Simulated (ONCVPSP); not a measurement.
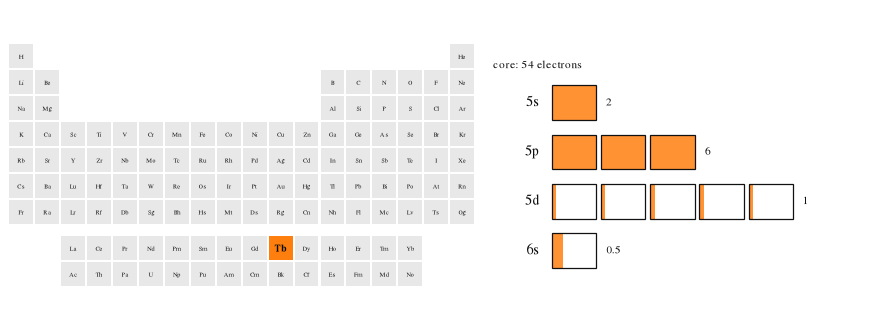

**Figure 1.** Left, the place of terbium in the periodic table; right, the valence shells of the reference configuration: a box for each of the 2l + 1 orbitals, shaded by the share of the shell that is filled, with the electron count at the right.

# Run report: Tb, pseudopotential generation

Terbium (Tb, Z = 65), core [Kr] 4d10 4f8, reference valence 5s2 5p6 5d1 6s0.5 (an ion of charge +1.5), valence charge 11. Computed at this level: ONCV potential, LDA (Perdew-Zunger), scalar-relativistic, made with ONCVPSP 4.0.1.

**Summary**

- outcome: generated, with a ghost state
- cutoffs needed: 8.6 Ha and 11 Ha (the cutoffs at which the residual kinetic energy of the hardest occupied pseudo-wave falls to 1 and 0.1 mHa per electron); the channels without a valence shell are harder: f needs 54 Ha for 1 mHa
- ghost test: GHOST(-) flagged for s at -261.9 eV, p at -83.6 eV; GHOST(+) flagged for d at 131.0 eV
- largest excitation error: +10 meV (all-electron minus pseudo) for 5s2 5p6 5d1 6s2, out of 4 test configurations
- range over which the phases arctan(r R′/R) at the test radius agree within 0.05 rad (a looser test near the poles than one of phase shifts): s: up to about 2.8 Ha; p: from about -3.1 Ha upwards; d: up to about 4.7 Ha; f: between about -0.2 and 0.2 Ha
- hardware: 1 CPU thread, shared host
- wall time: 6.1 s

**Notes**

The potential has a bound ghost state, so it can't be used as it stands. The scattering phases part by more than π/2 and stay apart in s from about 3.6 Ha: a level there is either far displaced or one that only the pseudo-atom has. Warnings of the program, in the generation or the tests: wellstate: negative energy specified for n= 6 l= 1. The open f shell is frozen into the core, so the potential fits one valence alone and carries no f magnetism.

**Input file**
```
# ATOM AND REFERENCE CONFIGURATION
# atsym  z   nc   nv     iexc    psfile
  Tb 65.00   10    4        3      upf
#
#   n    l    f
    1    0    2.00
    2    0    2.00
    2    1    6.00
    3    0    2.00
    3    1    6.00
    3    2   10.00
    4    0    2.00
    4    1    6.00
    4    2   10.00
    4    3    8.00
    5    0    2.00
    5    1    6.00
    5    2    1.00
    6    0    0.50
#
# PSEUDOPOTENTIAL AND OPTIMIZATION
# lmax
    3
#
#   l,   rc,      ep,       ncon, nbas, qcut
    0    2.35    0.00    4    9    4.70
    1    2.35    0.00    4    9    6.00
    2    2.30    0.00    4    8    4.70
    3    1.80    0.05    4    7    6.00
#
# LOCAL POTENTIAL
# lloc, lpopt,  rc(5),   dvloc0
    3    5    1.80    0.00
#
# VANDERBILT-KLEINMAN-BYLANDER PROJECTORs
# l, nproj, debl
    0    2    3.90
    1    2    0.40
    2    2    3.20
    3    0    2.80
#
# MODEL CORE CHARGE
# icmod, fcfact, rcfact
    0    0.00    0.00
#
# LOG DERIVATIVE ANALYSIS
# epsh1, epsh2, depsh
   -4.00    5.00    0.02
#
# OUTPUT GRID
# rlmax, drl
    6.00    0.01
#
# TEST CONFIGURATIONS
# ncnf
    4
# nvcnf
#   n    l    f
    4
    5    0    2.00
    5    1    6.00
    5    2    1.00
    6    0    2.00
#
    4
    5    0    2.00
    5    1    6.00
    5    2    1.00
    6    0    1.00
#
    4
    5    0    2.00
    5    1    6.00
    5    2    1.00
    6    0    0.00
#
    5
    5    0    2.00
    5    1    6.00
    5    2    1.00
    6    0    0.00
    6    1    2.00
#
```

Launched with:
```bash
oncvpsp.x < Tb.dat > Tb.out
```

**Output (extracts)**
```
ONCVPSP  (Optimized Norm-Conservinng Vanderbilt PSeudopotential)
scalar-relativistic version 4.0.1

#   n    l    f        energy (Ha)
    1    0    2.00    -1.9047361E+03
    2    0    2.00    -3.1631147E+02
    2    1    6.00    -2.8125308E+02
    3    0    2.00    -7.0653390E+01
    3    1    6.00    -5.9842673E+01
    3    2   10.00    -4.5726489E+01
    4    0    2.00    -1.4485327E+01
    4    1    6.00    -1.0919101E+01
    4    2   10.00    -6.0227450E+00
    4    3    8.00    -7.1000759E-01
    5    0    2.00    -2.2621650E+00
    5    1    6.00    -1.4004080E+00
    5    2    1.00    -4.3836124E-01
    6    0    0.50    -4.6102731E-01

Reference configufation results
  iterations    31
  all-electron total energy (Ha)   -1.17006072D+04

Begin loop to  construct optimized pseudo wave functions
and semi-local pseudopoentials for all angular momenta

Calculating optimized projector #   1

 for l=   0

    Fraction of norm inside rc  0.978778
    Optimizing pswf for qcut=   4.70 a_B^-1,  ecut=  11.06 Ha
    Residual kinetic energy error=  8.27D-06 Ha

    Energy error per electron        Cutoff
         Ha          eV             Ha
         0.01000     0.27211        2.98
         0.00100     0.02721        6.34
         0.00010     0.00272        8.92
         0.00001     0.00027       11.65

Calculating optimized projector #   2

 for l=   0

    Fraction of norm inside rc  0.140713
    Optimizing pswf for qcut=   4.70 a_B^-1,  ecut=  11.06 Ha
    Residual kinetic energy error=  3.16D-05 Ha

    Energy error per electron        Cutoff
         Ha          eV             Ha
         0.01000     0.27211        2.75
         0.00100     0.02721        7.23
         0.00010     0.00272        9.89
         0.00001     0.00027       21.09

WARNING wellstate: negative energy specified for n= 6 l=  1
WARNING scattering state with energy  0.25000000
WARNING will be used for the first projector

   Wellstate for l =  1  n =  7
     eigenvalue =   0.2500
     asymptotic potential =   0.7500
     half-point radius =  6.2037

Calculating optimized projector #   1

 for l=   1

    Fraction of norm inside rc  0.924383
    Optimizing pswf for qcut=   6.00 a_B^-1,  ecut=  17.99 Ha
    Residual kinetic energy error=  9.04D-08 Ha

    Energy error per electron        Cutoff
         Ha          eV             Ha
         0.01000     0.27211        5.67
         0.00100     0.02721        7.29
         0.00010     0.00272        9.05
         0.00001     0.00027       13.09

Calculating optimized projector #   2

 for l=   1

    Fraction of norm inside rc  0.085511
    Optimizing pswf for qcut=   6.00 a_B^-1,  ecut=  17.99 Ha
    Residual kinetic energy error=  6.67D-07 Ha

    Energy error per electron        Cutoff
         Ha          eV             Ha
         0.01000     0.27211        4.81
         0.00100     0.02721        6.59
         0.00010     0.00272       10.91
         0.00001     0.00027       15.08

   Wellstate for l =  2  n =  8
     eigenvalue =   2.7616
     asymptotic potential =   3.2616
     half-point radius =  4.3373

Calculating optimized projector #   1

 for l=   2

    Fraction of norm inside rc  0.516669
    Optimizing pswf for qcut=   4.71 a_B^-1,  ecut=  11.08 Ha
    Residual kinetic energy error=  5.39D-05 Ha

    Energy error per electron        Cutoff
         Ha          eV             Ha
         0.01000     0.27211        6.36
         0.00100     0.02721        8.64
         0.00010     0.00272       10.75
         0.00001     0.00027       23.17

Calculating optimized projector #   2

 for l=   2

    Fraction of norm inside rc  0.120302
    Optimizing pswf for qcut=   4.71 a_B^-1,  ecut=  11.08 Ha
    Residual kinetic energy error=  1.01D-03 Ha

    Energy error per electron        Cutoff
         Ha          eV             Ha
         0.01000     0.27211        8.45
         0.00100     0.02721       11.05
         0.00010     0.00272       18.38
         0.00001     0.00027       44.54

   Wellstate for l =  3  n =  5
     eigenvalue =   0.0500
     asymptotic potential =   0.5500
     half-point radius =  6.8534

Calculating optimized projector #   1

 for l=   3

    Fraction of norm inside rc  0.018994
    Optimizing pswf for qcut=   5.99 a_B^-1,  ecut=  17.96 Ha
    Residual kinetic energy error=  1.06D-02 Ha

    Energy error per electron        Cutoff
         Ha          eV             Ha
         0.01000     0.27211       18.28
         0.00100     0.02721       54.43
         0.00010     0.00272       64.76
         0.00001     0.00027       99.71

Construct Vanderbilt / Kleinmman-Bylander projectors

B matrix Hermiticity error, ll=   0
   1   2    1.8620E-04

  Orthonormal projector coefficients  1.4140E+01 -9.2072E+00

B matrix Hermiticity error, ll=   1
   1   2   -1.2850E-04

  Orthonormal projector coefficients  9.6840E+00 -8.2696E+00

B matrix Hermiticity error, ll=   2
   1   2    1.5636E-04

  Orthonormal projector coefficients  8.5592E+00 -7.8495E+00

Pseudoatom total energy  -37.488694

Diagnostic tests using Vanderbilt-Kleinman-Bylander pseudopotentials
  1 or more projectors used as specified by nproj input data

   l    rcore       rmatch      e in        delta e   norm test  slope test

   0   2.3604344   2.4321023  -2.2621650   0.0000007   1.0001908   1.0001791
   0   2.3604344   2.4321023  -0.4610273   0.0000011   1.0000196   1.0000154

   1   2.3604344   2.4321023  -1.4004080  -0.0000006   1.0001251   1.0001267
   1   2.3604344   2.4321023   0.2500000   0.0000103   1.0001304   1.0001304

   2   2.3046236   2.3745970  -0.4383612   0.0000003   1.0000325   1.0000358
   2   2.3046236   2.3745970   2.7616388   0.0000569   1.0001456   1.0001456

   3   1.8033615   1.8581155   0.0500000   0.0000067   1.0000077   1.0000077

 Testing for bound ghosts
   n   l    E NL Schr. Eq   E Basis Diag.   E Cutoff

       0                       -9.623039     63.12  WARNING - GHOST(-)
   1   0       -2.262164       -2.250595     63.12
   2   0       -0.461026       -0.454433     63.12

       1                       -3.073836     71.23  WARNING - GHOST(-)
   2   1       -1.400409       -1.388120     71.23

   3   2       -0.438361       -0.426510     64.75

 Testing for highly-localized positive-energy ghosts
       l    <radius>/rc     E Basis Diag.   E Cutoff

       2        0.450030        4.814743     64.75  WARNING - GHOST(+)

Test configuration 0

   n   l     f        eae           eps        diff
   1   0  2.0000-1904.73606902
   2   0  2.0000 -316.31147336
   2   1  6.0000 -281.25307701
   3   0  2.0000  -70.65338969
   3   1  6.0000  -59.84267345
   3   2 10.0000  -45.72648910
   4   0  2.0000  -14.48532671
   4   1  6.0000  -10.91910124
   4   2 10.0000   -6.02274501
   4   3  8.0000   -0.71000759
   5   0  2.0000   -2.26216499   -2.26216433    6.54D-07
   5   1  6.0000   -1.40040796   -1.40040851   -5.52D-07
   5   2  1.0000   -0.43836124   -0.43836093    3.07D-07
   6   0  0.5000   -0.46102731   -0.46102625    1.06D-06

    Total energies and differences
      AE_ref= -1.17006072D+04  AE_tst= -1.17006072D+04  dif=  0.00D+00
      PS_ref= -3.74886942D+01  PS_tst= -3.74886942D+01  dif=  8.53D-14
      PSP excitation error= -8.53D-14

Test configuration 1

   n   l     f        eae           eps        diff
   1   0  2.0000-1904.36029382
   2   0  2.0000 -315.93765729
   2   1  6.0000 -280.87912985
   3   0  2.0000  -70.28036360
   3   1  6.0000  -59.46963122
   3   2 10.0000  -45.35344112
   4   0  2.0000  -14.11207137
   4   1  6.0000  -10.54577766
   4   2 10.0000   -5.64938388
   4   3  8.0000   -0.33697805
   5   0  2.0000   -1.88887885   -1.88460562    4.27D-03
   5   1  6.0000   -1.02855833   -1.02618245    2.38D-03
   5   2  1.0000   -0.09507267   -0.09496272    1.10D-04
   6   0  2.0000   -0.15962366   -0.15985672   -2.33D-04

    Total energies and differences
      AE_ref= -1.17006072D+04  AE_tst= -1.17010668D+04  dif= -4.60D-01
      PS_ref= -3.74886942D+01  PS_tst= -3.79486547D+01  dif= -4.60D-01
      PSP excitation error=  3.72D-04

Test configuration 2

   n   l     f        eae           eps        diff
   1   0  2.0000-1904.60025397
   2   0  2.0000 -316.17645861
   2   1  6.0000 -281.11800614
   3   0  2.0000  -70.51877618
   3   1  6.0000  -59.70805226
   3   2 10.0000  -45.59185409
   4   0  2.0000  -14.35061480
   4   1  6.0000  -10.78435563
   4   2 10.0000   -5.88797508
   4   3  8.0000   -0.57540927
   5   0  2.0000   -2.12749941   -2.12563986    1.86D-03
   5   1  6.0000   -1.26653333   -1.26548933    1.04D-03
   5   2  1.0000   -0.31570315   -0.31564584    5.73D-05
   6   0  1.0000   -0.35577551   -0.35592489   -1.49D-04

    Total energies and differences
      AE_ref= -1.17006072D+04  AE_tst= -1.17008112D+04  dif= -2.04D-01
      PS_ref= -3.74886942D+01  PS_tst= -3.76928244D+01  dif= -2.04D-01
      PSP excitation error=  1.00D-04

Test configuration 3

   n   l     f        eae           eps        diff
   1   0  2.0000-1904.88040158
   2   0  2.0000 -316.45482831
   2   1  6.0000 -281.39650144
   3   0  2.0000  -70.79621189
   3   1  6.0000  -59.98550555
   3   2 10.0000  -45.86934441
   4   0  2.0000  -14.62827814
   4   1  6.0000  -11.06209826
   4   2 10.0000   -6.16577913
   4   3  8.0000   -0.85281299
   5   0  2.0000   -2.40505169   -2.40734108   -2.29D-03
   5   1  6.0000   -1.54215477   -1.54343561   -1.28D-03
   5   2  1.0000   -0.56662596   -0.56660095    2.50D-05

    Total energies and differences
      AE_ref= -1.17006072D+04  AE_tst= -1.17003502D+04  dif=  2.57D-01
      PS_ref= -3.74886942D+01  PS_tst= -3.72317772D+01  dif=  2.57D-01
      PSP excitation error=  3.17D-05

Test configuration 4

   n   l     f        eae           eps        diff
   1   0  2.0000-1904.45534446
   2   0  2.0000 -316.03182754
   2   1  6.0000 -280.97327714
   3   0  2.0000  -70.37427780
   3   1  6.0000  -59.56353940
   3   2 10.0000  -45.44735877
   4   0  2.0000  -14.20632814
   4   1  6.0000  -10.64008768
   4   2 10.0000   -5.74374151
   4   3  8.0000   -0.43118340
   5   0  2.0000   -1.98364795   -1.98271548    9.32D-04
   5   1  6.0000   -1.12197914   -1.12128871    6.90D-04
   5   2  1.0000   -0.16922129   -0.16896711    2.54D-04
   6   1  2.0000   -0.09124046   -0.09134003   -9.96D-05

    Total energies and differences
      AE_ref= -1.17006072D+04  AE_tst= -1.17008368D+04  dif= -2.30D-01
      PS_ref= -3.74886942D+01  PS_tst= -3.77185702D+01  dif= -2.30D-01
      PSP excitation error=  2.26D-04
```

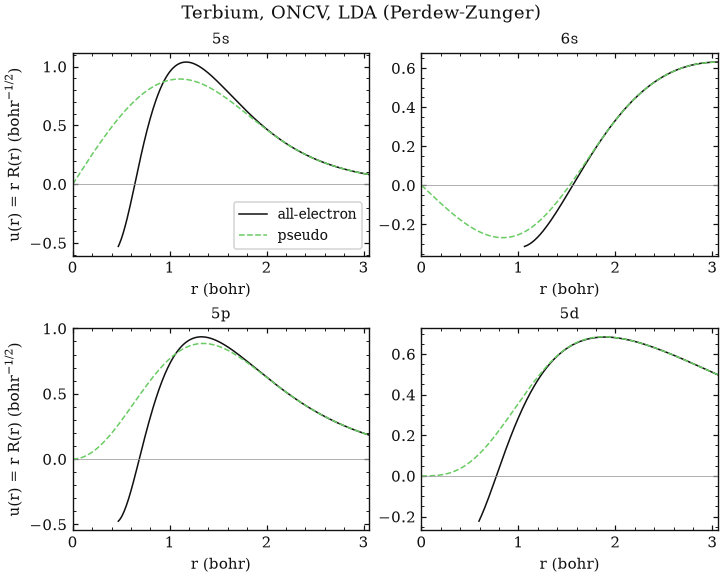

**Figure 2.** All-electron valence functions (solid) with their pseudo partners (dashed). The innermost oscillations of some all-electron curves aren't drawn. Reference configuration 5s2 5p6 5d1 6s0.5.

- Matching radii: 5s at 2.35 bohr; 6s at 2.35 bohr; 5p at 2.35 bohr; 5d at 2.30 bohr. The curves merge smoothly, so the plot gives these only roughly.
- Nodes of the pseudo-waves: 5s has no node; 6s has a node at about 1.5 bohr; 5p has no node; 5d has no node. A node in 6s is expected, since a lower shell of the same l is also in the valence and the two must stay orthogonal.
- Cutoffs needed: 8.6 Ha (loose) and 11 Ha (tight), as the cutoffs at which the residual kinetic energy of the hardest occupied pseudo-wave falls to 1 and 0.1 mHa per electron. The potential isn't sound: its ghost test gives GHOST(-) flagged for s at -261.9 eV, p at -83.6 eV; GHOST(+) flagged for d at 131.0 eV.

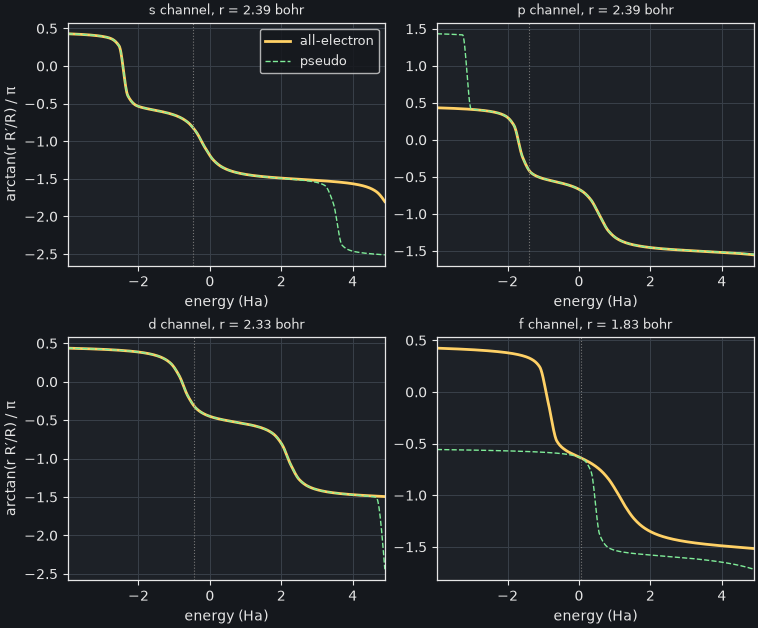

**Figure 3.** Unwrapped phase arctan(r R′/R) in units of π against energy, all-electron (solid) and pseudo (dashed); the pseudo phase is matched to the all-electron one at the reference energy. Here R(r) is the radial function. A near-vertical step is a level narrower than the spacing of the points behind the curves. The dotted line marks the reference energy of the channel.

- Range over which the phases agree within 0.05 rad: s: up to about 2.8 Ha; p: from about -3.1 Ha upwards; d: up to about 4.7 Ha; f: between about -0.2 and 0.2 Ha.
- Ghost states: Going away from the reference energies, the phases part by more than π/2 in: s at about 3.6 Ha (above its reference energy, pseudo phase lower); p at about -3.1 Ha (below its reference energy, pseudo phase higher, at the flagged ghost); d at about 4.8 Ha (above its reference energy, pseudo phase lower, at the flagged ghost); f at about 0.5 Ha (above its reference energy, pseudo phase lower); f at about -0.9 Ha (below its reference energy, pseudo phase lower, at the 4f core level, which only the all-electron atom has). Such a step is either a state that only one of the two atoms has or an ordinary level shifted in energy. The separate test gives: GHOST(-) flagged for s at -261.9 eV, p at -83.6 eV; GHOST(+) flagged for d at 131.0 eV. The other bound ghosts lie below the range of the plot.
- First channel to depart above its reference energy: the f channel: its phase error passes 0.05 rad 0.2 Ha above its reference energy, against 3.2 Ha for s.

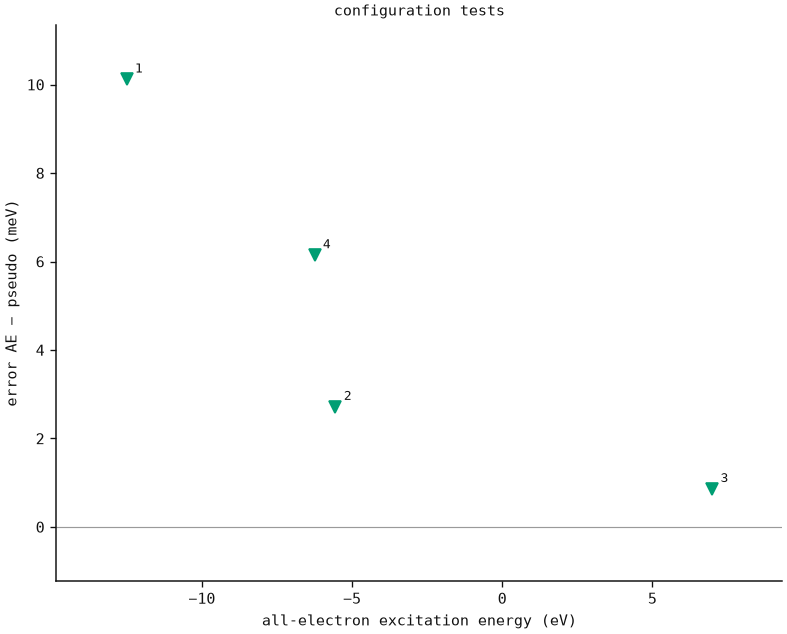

**Figure 4.** Errors, all-electron minus pseudo, of the energies of valence configurations relative to the unpolarised reference 5s2 5p6 5d1 6s0.5. Points: 1 = 5s2 5p6 5d1 6s2; 2 = 5s2 5p6 5d1 6s1; 3 = 5s2 5p6 5d1 6s0; 4 = 5s2 5p6 5d1 6s0 6p2.

- Worst configuration: 5s2 5p6 5d1 6s2 (neutral): the error is +10 meV on an all-electron energy of -12.51 eV relative to the reference, or 0.081 %.
- Configurations within 10 meV and within 50 meV: 3 and 4 of 4.
- Errors in meV: 5s2 5p6 5d1 6s2: +10; 5s2 5p6 5d1 6s1: +2.7; 5s2 5p6 5d1 6s0: +0.9; 5s2 5p6 5d1 6s0 6p2: +6.1.
